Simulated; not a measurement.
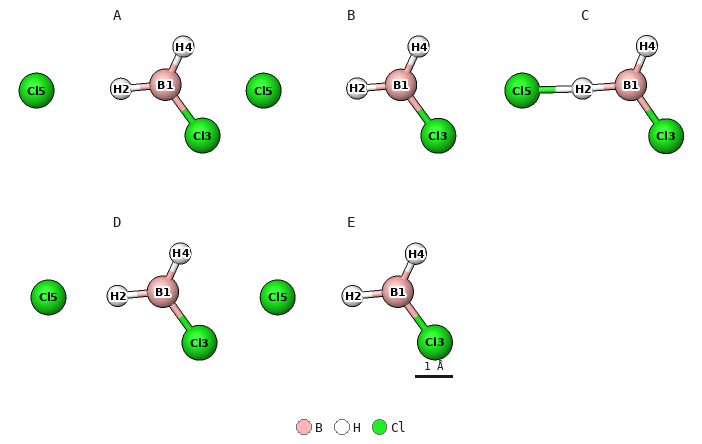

5 geometries from one relaxation of BH2Cl2 (multiplicity 2), in shuffled order. The picture is a ball-and-stick view, seen at a tilt.

The run was meant to prepare an end point of a later path (reaction) calculation, from a guessed geometry; whether the relaxed structure still is that end point isn't judged here.

Level of theory: UKS PBE-D4/def2-SVP. Set-up: collinear spin; force threshold 0.03 eV/Å; at most 50 steps.

Question: Put them in the order of the run, from the start to the converged end.

Answer: B, A, E, D, C. They are steps 0, 2, 3, 4, 9, at +7.30 kcal/mol, +5.18 kcal/mol, +2.72 kcal/mol, +1.32 kcal/mol relative to the last. The largest move after the best rigid fit is that of Cl5, 0.68 Å. By element the largest moves are Cl 0.68 Å, H 0.24 Å, B 0.12 Å. Among the contacts that change: H2–Cl5 2.562 → 1.649 Å, B1–H2 1.205 → 1.327 Å, B1–Cl3 1.736 → 1.716 Å. New bonds form, among them: H2–Cl5 (2.56 → 1.65 Å). Bond angles that change, for instance: Cl3–B1–H4 120.8° → 124.4°, H2–B1–H4 120.7° → 118.4°. After 7 accepted moves (9 points after the start) the energy has fallen by 7.30 kcal/mol. The largest force component goes from 0.7 to 0.015 eV/Å. The line search rejected the trial steps at points 6, 8 of the run, counted from 0. Cost: 26 s on 1 thread of Arm Neoverse V2, on a shared host, peak memory 0.12 GiB.

Limits of the set-up: the start holds two separate molecules, 2.6 Å apart at their closest, whose relative position is a soft coordinate.
